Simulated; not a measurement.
# Slab bands of 2 layers of Li on Cu(111)

Aim: the slab bands of 2 layers of Li on Cu(111), with their weight on the outer layers.

Method: plane-wave DFT, PBE, built-in PAW, in the first sound run; inputs show where later runs differ.

## 1. The structure

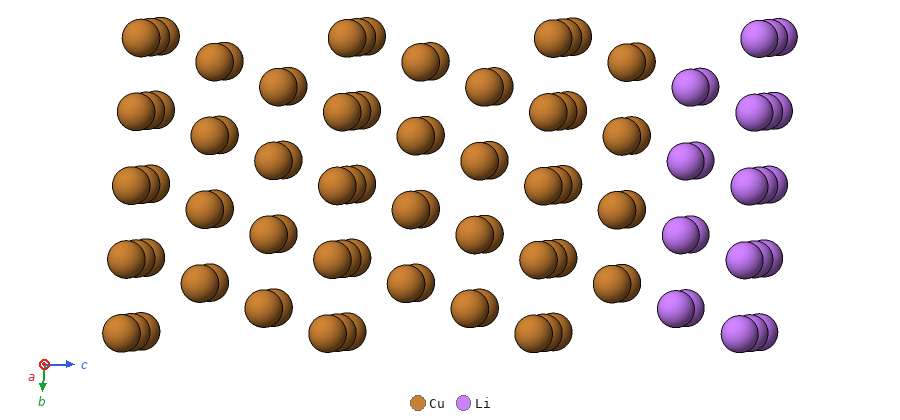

Start, viewed from the side, with the c axis across the page; copper orange, lithium purple. 2×4×1 cells are drawn. Some periodic images of atoms are drawn too.

The cell holds 10 atoms: 8 Cu and 2 Li. Its edges and angles: a = 2.553 Å, b = 2.553 Å, c = 36.758 Å, α = 90.0°, β = 90.0°, γ = 60.0°. Vacuum lies along c.

Coordinates:

```cif
data_structure
_symmetry_space_group_name_H-M 'P 1'
_symmetry_Int_Tables_number 1
_cell_length_a 2.5527
_cell_length_b 2.5527
_cell_length_c 36.7581
_cell_angle_alpha 90.000
_cell_angle_beta 90.000
_cell_angle_gamma 60.000
_cell_volume 207.43
loop_
_atom_site_label
_atom_site_type_symbol
_atom_site_fract_x
_atom_site_fract_y
_atom_site_fract_z
_atom_site_occupancy
Cu1 Cu 0.00000 0.00000 0.24484 1
Cu2 Cu 0.33333 0.33333 0.30155 1
Cu3 Cu 0.66667 0.66667 0.35825 1
Cu4 Cu 0.00000 0.00000 0.41495 1
Cu5 Cu 0.33333 0.33333 0.47165 1
Cu6 Cu 0.66667 0.66667 0.52835 1
Cu7 Cu 0.00000 0.00000 0.58505 1
Cu8 Cu 0.33333 0.33333 0.64175 1
Li9 Li 0.66667 0.66667 0.69845 1
Li10 Li 0.00000 0.00000 0.75516 1
```

## 2. Relaxing the slab

The structure is relaxed first, because levels and dipoles at a surface follow the positions of the outer atoms.

Contents of input.yaml:

```yaml
crystal:
  lattice:
    - [2.5526554801, 0.0, 0.0]
    - [1.27632774, 2.2106644929, 0.0]
    - [0.0, 0.0, 36.758110246]
  atoms:
    - { symbol: Cu, position: [0.0, 0.0, 0.2448439253] }
    - { symbol: Cu, position: [0.3333333333, 0.3333333333, 0.3015452752] }
    - { symbol: Cu, position: [0.6666666667, 0.6666666667, 0.3582466252] }
    - { symbol: Cu, position: [0.0, 0.0, 0.4149479751] }
    - { symbol: Cu, position: [0.3333333333, 0.3333333333, 0.471649325] }
    - { symbol: Cu, position: [0.6666666667, 0.6666666667, 0.528350675] }
    - { symbol: Cu, position: [0.0, 0.0, 0.5850520249] }
    - { symbol: Cu, position: [0.3333333333, 0.3333333333, 0.6417533748] }
    - { symbol: Li, position: [0.6666666667, 0.6666666667, 0.6984547248] }
    - { symbol: Li, position: [0.0, 0.0, 0.7551560747] }
kpoints:
  mp_grid: { grid: [18, 18, 1] }
hamiltonian:
  xc: pbe
scf:
  occupations: { method: fermi_dirac, width: 0.1 }
  convergence: { dr2_threshold: 1.0e-08 }
efield:
  axis: 3
  dipole_correction: true
  ramp_position: 0.97
  ramp_width: 0.06
relax:
  f_tol: 0.01
  max_steps: 60
  constraints: [{ sites: [2, 3, 4, 5] }]
output:
  write_potential: true
  write_density: true
  volumetric_format: npy
```

Launch:

```bash
$ dft run input.yaml --threads 4 --pin off --max-ram 12288MiB --backend cpu --events-out ev --progress --plain --runs-dir out
```

Numbers of over 12 decimals in the logs are rounded to 6 here.

The log of the run:

```text
Engine: dft, x86_64-unknown-linux-gnu
Pseudopotentials: kind: paw
Pseudopotential: Cu, paw, valence charge 19, recommended cutoff 420 eV (normal), Cu.paw
Pseudopotential: Li, paw, valence charge 3, recommended cutoff 420 eV (normal), Li.paw
Functional definition: PBE
  parameter kappa = 0.804
  parameter beta = 0.066725
  exchange = pbe_x(kappa = kappa, mu = beta*pi^2/3)
  correlation = pbe_c(beta = beta)
Crystal: 10 atoms, lattice volume = 207.428 Å³
Basis set: ecut = 420 eV, 4137 PW (Γ), exchange–correlation on 36×36×500 points (8 copies of the dense FFT grid, shifted against one another)
Bands: 95, of which v1, the nominal top of the filled ones, is band 79 counted from 1 (78 counted from 0)
Symmetry: 6 space group operations
Space group: P3m1 (ITA 156), of the structure as read, at distance tolerance 5.9e-5 Å
k-points: 37 of 324 (time reversal used)
Non-local potential: Cu, projectors of the file, l = 0: 3, l = 1: 2, l = 2: 3, l = 3: 1
Non-local potential: Li, projectors of the file, l = 0: 3, l = 1: 2, l = 2: 1
PAW form: soft (Blöchl's): semilocal exchange-correlation on the pseudo side does not see the compensation charge
PAW one-centre angular grid: Cu, 590 points (default); XC on 64 Gauss nodes
PAW one-centre angular grid: Li, 110 points (default); XC on 64 Gauss nodes
Initial density: superposition of atomic densities (neutral atoms: chi_scale 0, normalization atom), corrected by the library's trained network
Initial wavefunctions: pseudopotential atomic-orbital guess
Functional: x = pbe(κ = 0.804, μ = 0.219515), c = pbe(β = 0.066725)
SCF iter   1: F=—  HF=-53409.772258 eV  |F-HF|=—  |Δ(HF+E_count)|=         —  Δρ=8.04e-3  dr2=1.24e1  ethr=1.77e-3  p=0.018 e·Å  D=1.57e-2 V/Å  ΔV_dip=-0.58 eV  dr2_dipole=1.13e1  V_vac-E_F(+/−)=3.93/4.50 eV  ⟨swp⟩=7.3  Hψ=14129  notcnv=0  defer=93
efield: sawtooth ramp at fractional position 0.9700 (set: `efield.ramp_position`, or a place that a band, a saddle search or an elastic batch's reference lends), width 0.0600; the density the first Hamiltonian is built on has a dipole p = 0.018 e·Å; the dipole correction subtracts the counter field D = 1.57e-2 V/Å, which shifts the + side's vacuum level by -0.58 eV against the − side's; the planar-averaged density in the ramp window peaks in size at 4.8e-5 e/Å³
preconditioner: auto → LDOS  [metal: Δε(μ)=0.039 eV  Ē_g=8.317 eV  σ=0.100 eV  W_gap=0.10  n_scr=30 (ndim 8)  ℏωp=24.5 eV  f_vac=0.423  D(μ)=2.94/eV (n_scr^D=18)  β→1.0]
SCF iter   2: F=—  HF=-53409.661610 eV  |F-HF|=—  |Δ(HF+E_count)|=   1.11e-1  Δρ=3.62e-3  dr2=4.64e-1  ethr=1.77e-3  p=0.032 e·Å  D=2.77e-2 V/Å  ΔV_dip=-1.02 eV  dr2_dipole=3.38e-1  V_vac-E_F(+/−)=3.79/4.81 eV  ⟨swp⟩=2.2  Hψ=4298  notcnv=0  defer=148
SCF iter   3: F=—  HF=-53409.661298 eV  |F-HF|=—  |Δ(HF+E_count)|=   3.11e-4  Δρ=3.30e-3  dr2=1.46e-2  ethr=2.93e-4  p=0.029 e·Å  D=2.53e-2 V/Å  ΔV_dip=-0.93 eV  dr2_dipole=1.56e-3  V_vac-E_F(+/−)=3.85/4.79 eV  ⟨swp⟩=2.0  Hψ=3581  notcnv=0  defer=167
SCF iter   4: F=—  HF=-53409.658402 eV  |F-HF|=—  |Δ(HF+E_count)|=   2.90e-3  Δρ=7.19e-4  dr2=8.93e-4  ethr=9.23e-6  p=0.029 e·Å  D=2.52e-2 V/Å  ΔV_dip=-0.93 eV  dr2_dipole=2.54e-6  V_vac-E_F(+/−)=3.86/4.79 eV  ⟨swp⟩=2.1  Hψ=4967  notcnv=0  defer=167
SCF iter   5: F=—  HF=-53409.658540 eV  |F-HF|=—  |Δ(HF+E_count)|=   1.37e-4  Δρ=2.45e-4  dr2=1.38e-4  ethr=5.65e-7  p=0.029 e·Å  D=2.49e-2 V/Å  ΔV_dip=-0.92 eV  dr2_dipole=4.23e-8  V_vac-E_F(+/−)=3.89/4.80 eV  ⟨swp⟩=2.1  Hψ=4943  notcnv=0  defer=167
SCF iter   6: F=—  HF=-53409.658557 eV  |F-HF|=—  |Δ(HF+E_count)|=   1.76e-5  Δρ=2.18e-4  dr2=8.52e-5  ethr=8.72e-8  p=0.028 e·Å  D=2.46e-2 V/Å  ΔV_dip=-0.90 eV  dr2_dipole=5.57e-6  V_vac-E_F(+/−)=3.90/4.80 eV  ⟨swp⟩=2.7  Hψ=5891  notcnv=0  defer=167
SCF iter   7: F=—  HF=-53409.658577 eV  |F-HF|=—  |Δ(HF+E_count)|=   1.98e-5  Δρ=6.87e-5  dr2=1.39e-5  ethr=5.39e-8  p=0.028 e·Å  D=2.43e-2 V/Å  ΔV_dip=-0.89 eV  dr2_dipole=3.22e-7  V_vac-E_F(+/−)=3.91/4.81 eV  ⟨swp⟩=2.0  Hψ=4952  notcnv=0  defer=167
SCF iter   8: F=—  HF=-53409.658576 eV  |F-HF|=—  |Δ(HF+E_count)|=   1.09e-6  Δρ=4.08e-5  dr2=3.38e-6  ethr=8.77e-9  p=0.028 e·Å  D=2.41e-2 V/Å  ΔV_dip=-0.89 eV  dr2_dipole=4.25e-9  V_vac-E_F(+/−)=3.92/4.81 eV  ⟨swp⟩=2.2  Hψ=4937  notcnv=0  defer=167
SCF iter   9: F=—  HF=-53409.658391 eV  |F-HF|=—  |Δ(HF+E_count)|=   1.85e-4  Δρ=2.86e-5  dr2=1.34e-6  ethr=2.14e-9  p=0.028 e·Å  D=2.40e-2 V/Å  ΔV_dip=-0.88 eV  dr2_dipole=4.08e-10  V_vac-E_F(+/−)=3.93/4.81 eV  ⟨swp⟩=2.1  Hψ=5157  notcnv=0  defer=145
SCF iter  10: F=—  HF=-53409.658392 eV  |F-HF|=—  |Δ(HF+E_count)|=   1.12e-6  Δρ=6.21e-6  dr2=1.66e-7  ethr=8.46e-10  p=0.027 e·Å  D=2.39e-2 V/Å  ΔV_dip=-0.88 eV  dr2_dipole=1.76e-8  V_vac-E_F(+/−)=3.93/4.81 eV  ⟨swp⟩=2.0  Hψ=4900  notcnv=0  defer=145
SCF iter  11: F=—  HF=-53409.658392 eV  |F-HF|=—  |Δ(HF+E_count)|=   3.37e-7  Δρ=3.43e-6  dr2=6.82e-8  ethr=1.05e-10  p=0.027 e·Å  D=2.39e-2 V/Å  ΔV_dip=-0.88 eV  dr2_dipole=2.05e-8  V_vac-E_F(+/−)=3.93/4.81 eV  ⟨swp⟩=2.2  Hψ=4964  notcnv=0  defer=145
SCF iter  12: F=—  HF=-53409.658392 eV  |F-HF|=—  |Δ(HF+E_count)|=   4.21e-8  Δρ=4.60e-6  dr2=2.73e-8  ethr=4.32e-11  p=0.027 e·Å  D=2.39e-2 V/Å  ΔV_dip=-0.88 eV  dr2_dipole=1.23e-9  V_vac-E_F(+/−)=3.93/4.81 eV  ⟨swp⟩=2.2  Hψ=4921  notcnv=0  defer=145
SCF iter  13: F=-53409.658392 eV  HF=-53409.658392 eV  |F-HF|=2.23e-9  |Δ(HF+E_count)|=   8.54e-9  Δρ=8.90e-7  dr2=3.27e-9  ethr=6.33e-12  p=0.027 e·Å  D=2.39e-2 V/Å  ΔV_dip=-0.88 eV  dr2_dipole=1.67e-9  V_vac-E_F(+/−)=3.93/4.81 eV  ⟨swp⟩=7.2  Hψ=24095  notcnv=0
SCF 1 converged in 13 iterations: F = -53409.658392 eV  dr2 = 3.27e-9
  greatest PAW one-centre occupation: 1.000 electrons in one spin orbital (limit 2), on the Cu atom at site 0 (counted from 0), in its partial waves of l = 0
relax step   1: F+E_penalty+E_count = -53409.65839244 eV  Δ(F+E_penalty+E_count) = +0.000e0 eV  max|allowed force component| = 6.448e-1 eV/Å  Δτ_max = 0.0000 Å  (13 SCF iters, accepted)
Initial density: handed on by an earlier stage of this run
Initial wavefunctions: those handed on with the density
iter 1 solved again at ethr=5.48e-4 eV; its pass at ethr=3.10e-3 eV (dr2=8.67e-1 eV) is discarded
SCF iter   1: F=—  HF=-53409.804320 eV  |F-HF|=—  |Δ(HF+E_count)|=         —  Δρ=4.41e-3  dr2=7.10e-1  ethr=5.48e-4  p=0.027 e·Å  D=2.39e-2 V/Å  ΔV_dip=-0.88 eV  dr2_dipole=2.00e-1  V_vac-E_F(+/−)=3.90/4.78 eV  ⟨swp⟩=1.1  Hψ=10626  notcnv=0  defer=158
[...]
relax step   3: F+E_penalty+E_count = -53409.77601935 eV  Δ(F+E_penalty+E_count) = -2.509e-2 eV  max|allowed force component| = 9.756e-2 eV/Å  Δτ_max = 0.1943 Å  (12 SCF iters, accepted)
[...]
relax step   4: F+E_penalty+E_count = -53409.78287628 eV  Δ(F+E_penalty+E_count) = -6.857e-3 eV  max|allowed force component| = 2.852e-2 eV/Å  Δτ_max = 0.1074 Å  (13 SCF iters, accepted)
SCF iter   1: F=—  HF=-53409.784021 eV  |F-HF|=—  |Δ(HF+E_count)|=         —  Δρ=1.00e-3  dr2=5.29e-3  ethr=6.03e-5  p=0.021 e·Å  D=1.82e-2 V/Å  ΔV_dip=-0.67 eV  dr2_dipole=1.89e-5  V_vac-E_F(+/−)=4.13/4.80 eV  ⟨swp⟩=3.1  Hψ=6291  notcnv=0  defer=180
efield: sawtooth ramp at fractional position 0.9700 (set: `efield.ramp_position`, or a place that a band, a saddle search or an elastic batch's reference lends), width 0.0600; the density the first Hamiltonian is built on has a dipole p = 0.021 e·Å; the dipole correction subtracts the counter field D = 1.82e-2 V/Å, which shifts the + side's vacuum level by -0.67 eV against the − side's; the planar-averaged density in the ramp window peaks in size at 4.5e-5 e/Å³
preconditioner: auto → LDOS  [metal: Δε(μ)=0.022 eV  Ē_g=8.152 eV  σ=0.100 eV  W_gap=0.05  n_scr=30 (ndim 8)  ℏωp=24.5 eV  f_vac=0.407  D(μ)=3.04/eV (n_scr^D=18)  β→1.0]
SCF iter   2: F=—  HF=-53409.783430 eV  |F-HF|=—  |Δ(HF+E_count)|=   5.91e-4  Δρ=4.38e-4  dr2=2.50e-3  ethr=3.35e-6  p=0.021 e·Å  D=1.80e-2 V/Å  ΔV_dip=-0.66 eV  dr2_dipole=1.03e-3  V_vac-E_F(+/−)=4.15/4.81 eV  ⟨swp⟩=2.0  Hψ=5840  notcnv=0  defer=177
SCF iter   3: F=—  HF=-53409.783340 eV  |F-HF|=—  |Δ(HF+E_count)|=   9.01e-5  Δρ=4.37e-4  dr2=3.52e-4  ethr=1.58e-6  p=0.021 e·Å  D=1.80e-2 V/Å  ΔV_dip=-0.66 eV  dr2_dipole=8.21e-5  V_vac-E_F(+/−)=4.14/4.80 eV  ⟨swp⟩=2.0  Hψ=4698  notcnv=0  defer=177
SCF iter   4: F=—  HF=-53409.783335 eV  |F-HF|=—  |Δ(HF+E_count)|=   5.25e-6  Δρ=4.33e-4  dr2=2.69e-4  ethr=2.23e-7  p=0.021 e·Å  D=1.81e-2 V/Å  ΔV_dip=-0.66 eV  dr2_dipole=6.02e-6  V_vac-E_F(+/−)=4.14/4.80 eV  ⟨swp⟩=2.6  Hψ=6207  notcnv=0  defer=177
SCF iter   5: F=—  HF=-53409.783297 eV  |F-HF|=—  |Δ(HF+E_count)|=   3.82e-5  Δρ=1.11e-4  dr2=2.25e-5  ethr=1.70e-7  p=0.021 e·Å  D=1.81e-2 V/Å  ΔV_dip=-0.66 eV  dr2_dipole=1.41e-6  V_vac-E_F(+/−)=4.14/4.80 eV  ⟨swp⟩=2.0  Hψ=4539  notcnv=0  defer=177
SCF iter   6: F=—  HF=-53409.783284 eV  |F-HF|=—  |Δ(HF+E_count)|=   1.24e-5  Δρ=4.60e-5  dr2=3.59e-6  ethr=1.42e-8  p=0.021 e·Å  D=1.81e-2 V/Å  ΔV_dip=-0.67 eV  dr2_dipole=2.21e-8  V_vac-E_F(+/−)=4.14/4.80 eV  ⟨swp⟩=2.1  Hψ=5049  notcnv=0  defer=177
SCF iter   7: F=—  HF=-53409.783098 eV  |F-HF|=—  |Δ(HF+E_count)|=   1.86e-4  Δρ=1.08e-5  dr2=2.29e-7  ethr=2.27e-9  p=0.021 e·Å  D=1.81e-2 V/Å  ΔV_dip=-0.67 eV  dr2_dipole=9.44e-9  V_vac-E_F(+/−)=4.14/4.80 eV  ⟨swp⟩=2.0  Hψ=5068  notcnv=0  defer=177
SCF iter   8: F=—  HF=-53409.783098 eV  |F-HF|=—  |Δ(HF+E_count)|=   1.05e-7  Δρ=6.86e-6  dr2=9.39e-8  ethr=1.45e-10  p=0.021 e·Å  D=1.81e-2 V/Å  ΔV_dip=-0.67 eV  dr2_dipole=6.36e-9  V_vac-E_F(+/−)=4.14/4.80 eV  ⟨swp⟩=2.3  Hψ=6230  notcnv=0  defer=177
SCF iter   9: F=—  HF=-53409.783098 eV  |F-HF|=—  |Δ(HF+E_count)|=   1.60e-8  Δρ=3.38e-6  dr2=3.07e-8  ethr=5.94e-11  p=0.021 e·Å  D=1.81e-2 V/Å  ΔV_dip=-0.67 eV  dr2_dipole=3.14e-9  V_vac-E_F(+/−)=4.14/4.80 eV  ⟨swp⟩=2.0  Hψ=4847  notcnv=0  defer=177
SCF iter  10: F=-53409.783098 eV  HF=-53409.783098 eV  |F-HF|=4.73e-10  |Δ(HF+E_count)|=  1.96e-10  Δρ=1.18e-6  dr2=5.75e-9  ethr=6.33e-12  p=0.021 e·Å  D=1.81e-2 V/Å  ΔV_dip=-0.67 eV  dr2_dipole=7.73e-11  V_vac-E_F(+/−)=4.14/4.80 eV  ⟨swp⟩=7.4  Hψ=23663  notcnv=0
SCF 5 converged in 10 iterations: F = -53409.783098 eV  dr2 = 5.75e-9
relax step   5: F+E_penalty+E_count = -53409.78309812 eV  Δ(F+E_penalty+E_count) = -2.218e-4 eV  max|allowed force component| = 9.408e-3 eV/Å  Δτ_max = 0.0188 Å  (10 SCF iters, accepted)
NSCF: frozen V_eff on 37 k-points
the band table was solved once a step of the walk had ended and its energy, with any forces and stress, was formed, with the checks that follow a solve (17262 applications of the Hamiltonian). They found nothing against the state; the energy, forces and stress were not computed again (output.eigenvalues in the input reference)
WARN: The output density's exchange-correlation potential varies sharply where the density is thin. Do not read a vacuum level from v_tot or v_xc, or from such a field of the output density. On a cell that repeats whose density bears no net charge and no dipole along the vacuum's axis use v_es (v_loc + v_h of the components); under efield.dipole_correction with no amplitude use v_es + v_field, which holds any externa [...]
SCF converged after 10 iterations
Free energy (F): -53409.783098 eV
Harris-Foulkes:  -53409.783098 eV  (|F-HF|=4.73e-10)
Internal energy: -53409.679128 eV  (E = F + TS)
E sigma→0 (E₀):  -53409.731113 eV
Entropy (-TS):   -0.103971 eV (-10.397 meV/atom)
Fermi energy:    6.192667 eV
Dipole field:    D = 0.018123 V/Å  (p = 0.020775 e·Å, saw-weighted, corrected)
Work function:   Φ+ = 4.1371 eV   Φ− = 4.8032 eV
Levels:          The Fermi level and band energies are counted from a zero that moves with the ramp; work functions are not
--- Per-component energies (eV) ---
  E_band       = -4628.726043
  E_kinetic    = 2444.118268
  E_local      = -692848.806982  (includes V_loc(G=0)·N_el)
  E_nonlocal   = 3053.363183
  E_hartree    = 343655.108180
  E_xc         = -736.616221
  E_vxc        = -950.446700  (∫ρ·V_xc dr)
  E_paw        = -13346.201380  (= ΣΔE_a)
  E_vpaw       = -3641.951274  (= ΣTr[D̂ρ^β])
  E_aug_tail   = 0.002262  (compensation charges beyond the density's cutoff)
  E_efield     = 0.000188  (sawtooth field / dipole correction)
  E_vefield    = 4.784686  (∫n·V_field dr)
  E_ewald      = 304369.353374
  E_smearing   = -0.103971  (= −TS)
  E_closure    = 0.000000  (closes the sum)
  Σ components = -53409.783098   (vs F -53409.783098, Δ=0.00e0)
--- Forces (eV/Å), atoms counted from 1 ---
  atom   1  Cu     0.00000000    -0.00000000    -0.00002031
  atom   2  Cu     0.00000000    -0.00000000     0.00013054
  atom   3  Cu    -0.00000000     0.00000000    -0.06334992
  atom   4  Cu     0.00000000     0.00000000    -0.01791827
  atom   5  Cu     0.00000000    -0.00000000     0.01091274
  atom   6  Cu     0.00000000    -0.00000000     0.07594351
  atom   7  Cu    -0.00000000    -0.00000000    -0.00940786
  atom   8  Cu    -0.00000000     0.00000000     0.00092363
  atom   9  Li    -0.00000000     0.00000000     0.00176756
  atom  10  Li     0.00000000     0.00000000     0.00105749
  max |Σ_I F_I| component: 3.91e-5 eV/Å
--- Band table (eV; the first three rows and the last of 37) ---
  k-point 0: bands = [... 75 lower, 4.2313, 4.3810, 4.3810, 4.5108, 4.5108, 4.5784, 4.5970, 4.5970, ... 12 higher]
  k-point 1: bands = [... 75 lower, 4.2341, 4.3261, 4.3830, 4.4337, 4.5130, 4.5985, 4.6302, 5.0737, ... 12 higher]
  k-point 2: bands = [... 75 lower, 4.2405, 4.3019, 4.3876, 4.5188, 4.5906, 4.6027, 5.0310, 5.5385, ... 12 higher]
  k-point 36: bands = [... 75 lower, 9.1679, 9.4948, 9.5045, 9.5072, 9.5905, 9.6490, 9.6623, 9.7777, ... 12 higher]
--- Relaxed structure (5 steps of the walk, 5 accepted, 0 SCFs on fresh bases) ---
  F+E_penalty+E_count = -53409.78309812 eV   max|allowed force component| = 9.408e-3 eV/Å
  atoms:
    - { symbol: Cu, position: [-3.2892260254125586e-19, 1.644613012706288e-19, 0.244535] }
    - { symbol: Cu, position: [0.333333, 0.333333, 0.301264] }
    - { symbol: Cu, position: [0.666667, 0.666667, 0.3582466252] }
    - { symbol: Cu, position: [0.0, 0.0, 0.4149479751] }
    - { symbol: Cu, position: [0.333333, 0.333333, 0.471649] }
    - { symbol: Cu, position: [0.666667, 0.666667, 0.528350675] }
    - { symbol: Cu, position: [5.181079718700208e-19, -2.590539859350156e-19, 0.585538] }
    - { symbol: Cu, position: [0.333333, 0.333333, 0.643165] }
    - { symbol: Li, position: [0.666667, 0.666667, 0.701502] }
    - { symbol: Li, position: [1.4941957826455844e-17, -7.470978913227927e-18, 0.769175] }
```

Wall time 96 s (4 threads of Intel Xeon Platinum 8259CL at 2.50GHz (Skylake/Cascade Lake), shared host); peak memory 1.1 GiB.

The steps of the relaxation:

| step | energy less that of the first step (eV) | largest force component (eV/Å) |
| --- | --- | --- |
| 1 | 0.0000 | 0.6448 |
| 2 | -0.0925 | 0.2183 |
| 3 | -0.1176 | 0.0976 |
| 4 | -0.1245 | 0.0285 |
| 5 | -0.1247 | 0.0094 |

Forces are held to the 6 operations that the run works with; a distortion that breaks them can't arise in this run.

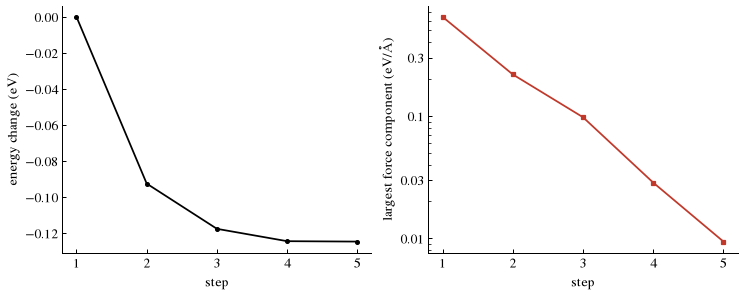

Energy and largest force along the relaxation.

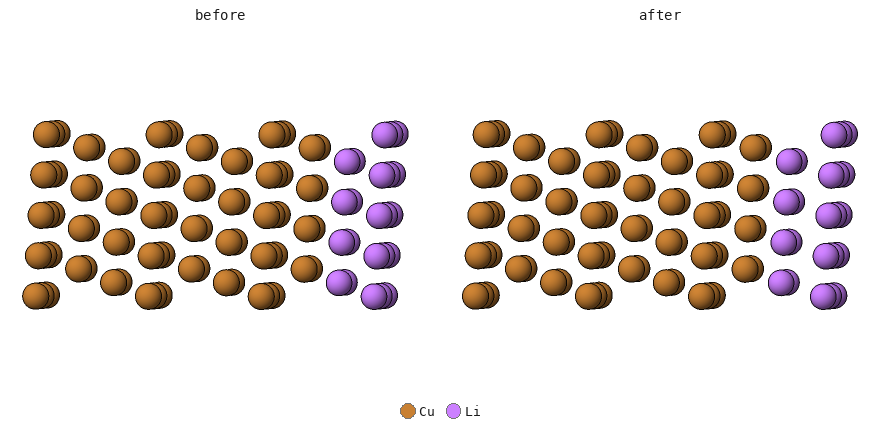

The structure before and after the relaxation, drawn at the same scale.

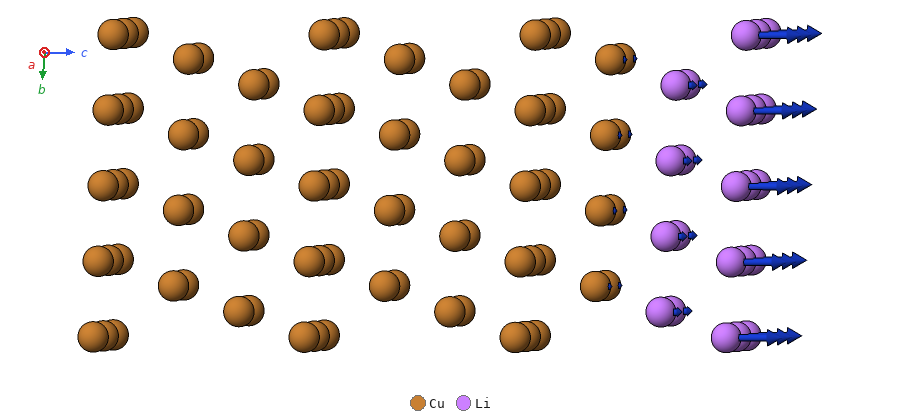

Displacements in the relaxation, exaggerated; the longest in the cell stands for 0.52 Å. 2×4×1 cells are drawn. Some periodic images of atoms are drawn too.

The atoms that moved most (Å):

| atom | dx | dy | dz | length |
| --- | --- | --- | --- | --- |
| Li10 | 0.000 | 0.000 | 0.515 | 0.515 |
| Li9 | 0.000 | 0.000 | 0.112 | 0.112 |
| Cu8 | 0.000 | 0.000 | 0.052 | 0.052 |
| Cu7 | 0.000 | 0.000 | 0.018 | 0.018 |
| Cu1 | 0.000 | 0.000 | -0.011 | 0.011 |
| Cu2 | 0.000 | 0.000 | -0.010 | 0.010 |

Numbers from this step:

```yaml
energy_at_zero_smearing: -53409.7311 eV
work_function_upper_face: 4.137 eV
work_function_lower_face: 4.803 eV
dipole_along_the_normal: 0.02078 e·Å
step_between_the_vacuum_levels: -0.6662 eV
```

The relaxation took 5 steps and lowered the energy by 0.12 eV; the largest force on the free atoms ends at 0.0094 eV/Å.

The work function of the upper face is 4.14 eV.

[end of part 1 of 3]

[Logs are printed without paths, hosts, clocks, repeated set-up lines and the standing remarks that a program may print on its own settings, such as how far it seeks lower states.]

[Hosts, paths, dates, database ids (printed as entryN), source tags and the programs' standing remarks are cut or masked in the printed files.]

[Maps of the electrostatic potential energy from the program leave out the sawtooth potential of an applied field or a dipole correction, so their vacuum need not be flat; planar profiles and work functions include it.]
